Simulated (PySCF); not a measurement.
## Two runs on C$_{3}$H$_{5}$AlCl$_{2}$

System: C$_{3}$H$_{5}$AlCl$_{2}$.
Method of run A: GIAO PBE0/STO-3G NMR shielding, non-relativistic, gas phase (PySCF 2.14.0).

The geometry comes from this level: PBE0-D3(BJ)/def2-SVP. Text and figures count atoms from 1; the logs count them from 0 in places.

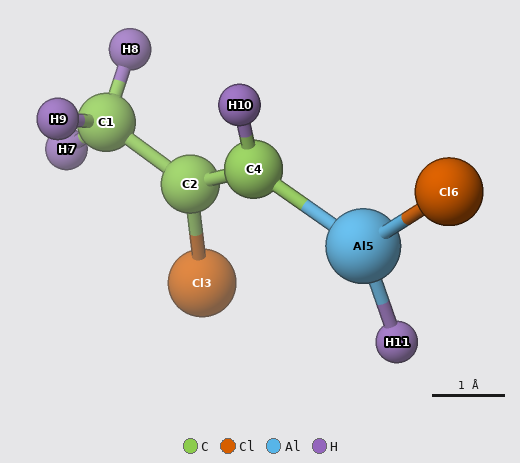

Figure 1. The input geometry (ball-and-stick view, seen at a tilt; atoms are numbered from 1 in the order of the input). Sticks mark near contacts. Bond lengths as drawn: Al–C 1.93 Å, Al–Cl 2.11 Å, Al–H 1.57 Å, C–C 1.34 to 1.50 Å, C–Cl 1.75 Å and C–H 1.10 Å.

Input, run A:
```
{"job": {"kind": "nmr", "xc": "PBE0", "basis": "STO-3G", "pop": true}, "charge": 0, "multiplicity": 1}
C     -1.972797    -0.145679     0.252448
C     -0.502225    -0.429160     0.151281
Cl    -0.115996    -2.135838     0.057256
C      0.479518     0.486509     0.124703
Al     2.377640     0.160628    -0.027960
Cl     3.565375     1.905743    -0.156150
H     -2.569790    -1.064842     0.232111
H     -2.290706     0.497347    -0.582566
H     -2.190737     0.392880     1.187582
H      0.122389     1.524339     0.182149
H      3.135882    -1.217927    -0.081833
```

The first line tells a small driver script what to run in PySCF; the rest is the geometry in Å.

Command:
```bash
OMP_NUM_THREADS=1 python <driver script> task.json out
```

Hardware: 1 CPU thread, shared host.

Output (run A):
```
coarse grid: 11232 points
cycle   1  E = -1265.3451101839  dE = -2.544e-01  |g| = 4.639e-01  |ddm| = 4.156e+00
cycle   2  E = -1265.3064369261  dE =  3.867e-02  |g| = 6.311e-01  |ddm| = 1.551e+00
cycle   3  E = -1265.4247985354  dE = -1.184e-01  |g| = 1.217e-01  |ddm| = 8.873e-01
cycle   4  E = -1265.4299994257  dE = -5.201e-03  |g| = 1.269e-02  |ddm| = 1.978e-01
cycle   5  E = -1265.4300539559  dE = -5.453e-05  |g| = 3.134e-03  |ddm| = 2.248e-02
cycle   6  E = -1265.4300571091  dE = -3.153e-06  |g| = 8.683e-04  |ddm| = 5.563e-03
final grid: 95872 points
cycle   7  E = -1265.3701459579  dE = -3.691e-06  |g| = 2.843e-03  |ddm| = 1.021e-02
cycle   8  E = -1265.3701451438  dE =  8.141e-07  |g| = 3.335e-03  |ddm| = 8.097e-03
cycle   9  E = -1265.3701484672  dE = -3.323e-06  |g| = 8.685e-04  |ddm| = 4.754e-03
cycle  10  E = -1265.3701486963  dE = -2.291e-07  |g| = 3.892e-05  |ddm| = 1.120e-03
cycle  11  E = -1265.3701486969  dE = -6.139e-10  |g| = 1.589e-05  |ddm| = 9.963e-05
converged SCF energy = -1265.3701486969

GIAO shielding tensors (ppm)
atom      isotropic    diamagn.    paramagn.     s11        s22        s33       span
  0 C      206.928     244.135     -37.207    190.030    201.877    228.877     38.847
  1 C      104.808     253.966    -149.158     24.426    133.049    156.951    132.524
  2 Cl     897.063    1129.097    -232.034    794.513    861.723   1034.954    240.441
  3 C      114.046     255.294    -141.248     19.365    109.161    213.611    194.246
  4 Al     375.205     780.792    -405.586    316.487    378.309    430.820    114.332
  5 Cl    1120.637    1130.094      -9.458   1028.708   1049.557   1283.645    254.937
  6 H       30.891      29.354       1.537     24.800     30.431     37.442     12.642
  7 H       30.523      29.733       0.790     26.061     28.125     37.383     11.323
  8 H       30.518      29.427       1.091     26.153     28.021     37.381     11.229
  9 H       26.423      32.542      -6.120     23.803     23.884     31.581      7.778
 10 H       28.746      29.943      -1.198     25.014     28.813     32.409      7.395
```

For run B the input was changed thus:
```diff
-"basis": "STO-3G"
+"basis": "IGLO-III"
```

What does this change do to the results?

The total energy of run B is 9003.4 kcal/mol lower, which measures the change of settings and not a stability. The HOMO goes from −5.66 to −7.53 eV. The LUMO goes from 1.75 to −1.74 eV. The dipole moment goes from 2.39 to 2.61 D. Of all shieldings, the largest change is that of Cl3, by −304.8 ppm. The SCF takes 14 iterations against 11. The basis functions go from 47 to 287.

Output (run B):
```
coarse grid: 11232 points
cycle   1  E = -1279.6398019972  dE =  3.279e-01  |g| = 5.204e-01  |ddm| = 2.849e+00
cycle   2  E = -1279.6048592636  dE =  3.494e-02  |g| = 6.261e-01  |ddm| = 9.979e-01
cycle   3  E = -1279.6927206630  dE = -8.786e-02  |g| = 1.544e-01  |ddm| = 5.077e-01
cycle   4  E = -1279.6980144351  dE = -5.294e-03  |g| = 6.606e-02  |ddm| = 1.791e-01
cycle   5  E = -1279.6990532120  dE = -1.039e-03  |g| = 8.704e-03  |ddm| = 4.357e-02
cycle   6  E = -1279.6990692506  dE = -1.604e-05  |g| = 3.941e-03  |ddm| = 1.729e-02
cycle   7  E = -1279.6990724522  dE = -3.202e-06  |g| = 1.079e-03  |ddm| = 5.166e-03
final grid: 95872 points
cycle   8  E = -1279.7179178930  dE = -8.631e-05  |g| = 6.299e-03  |ddm| = 4.361e-02
cycle   9  E = -1279.7179145814  dE =  3.312e-06  |g| = 6.701e-03  |ddm| = 1.084e-02
cycle  10  E = -1279.7179248401  dE = -1.026e-05  |g| = 1.749e-03  |ddm| = 5.386e-03
cycle  11  E = -1279.7179255171  dE = -6.769e-07  |g| = 4.066e-04  |ddm| = 1.265e-03
cycle  12  E = -1279.7179255502  dE = -3.318e-08  |g| = 1.610e-04  |ddm| = 3.327e-04
cycle  13  E = -1279.7179255564  dE = -6.188e-09  |g| = 3.400e-05  |ddm| = 2.044e-04
cycle  14  E = -1279.7179255567  dE = -3.042e-10  |g| = 7.577e-06  |ddm| = 3.126e-05
converged SCF energy = -1279.7179255567

GIAO shielding tensors (ppm)
atom      isotropic    diamagn.    paramagn.     s11        s22        s33       span
  0 C      153.099     249.593     -96.495    121.529    148.936    188.831     67.302
  1 C        6.079     248.633    -242.554   -122.647     46.165     94.720    217.367
  2 Cl     592.284    1147.405    -555.121    354.705    464.862    957.285    602.580
  3 C       48.224     257.011    -208.787    -58.735     60.708    142.699    201.435
  4 Al     359.414     798.784    -439.370    318.245    354.996    405.002     86.756
  5 Cl     888.374    1149.445    -261.071    697.405    978.295    989.421    292.015
  6 H       29.467      28.727       0.740     24.703     29.913     33.784      9.081
  7 H       28.737      29.395      -0.658     25.182     27.560     33.469      8.287
  8 H       28.717      28.923      -0.206     25.225     27.468     33.458      8.233
  9 H       25.608      32.614      -7.006     21.939     24.471     30.413      8.474
 10 H       26.046      28.137      -2.091     21.757     25.900     30.480      8.723
```

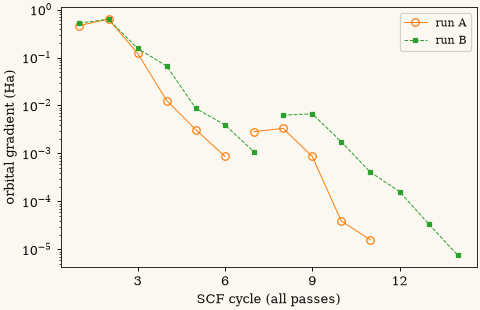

Figure 2. Convergence of the two runs: orbital gradient against the SCF cycle. A break in a curve parts two SCF passes (coarse and final grid). Run A takes 11 cycles in all, and run B takes 14.

The two runs side by side:

| quantity | run A | run B |
| --- | --- | --- |
| outcome | converged | converged |
| total energy (hartree) | −1265.370149 | −1279.717926 |
| HOMO (eV) | −5.66 | −7.53 |
| LUMO (eV) | 1.75 | −1.74 |
| dipole moment (D) | 2.39 | 2.61 |
| shielding of C1 (ppm) | 206.9 | 153.1 |
| shielding of C2 (ppm) | 104.8 | 6.1 |
| shielding of Cl3 (ppm) | 897.1 | 592.3 |
| shielding of C4 (ppm) | 114.0 | 48.2 |
| shielding of Al5 (ppm) | 375.2 | 359.4 |
| shielding of Cl6 (ppm) | 1120.6 | 888.4 |
| shielding of H11 (ppm) | 28.7 | 26.0 |
| SCF iterations | 11 | 14 |
| basis functions | 47 | 287 |
| wall time (shared host) | 5.7 s | 60 s |

Hardware for the timed runs behind this: one thread of Arm Neoverse N1. The machines were shared with other jobs.
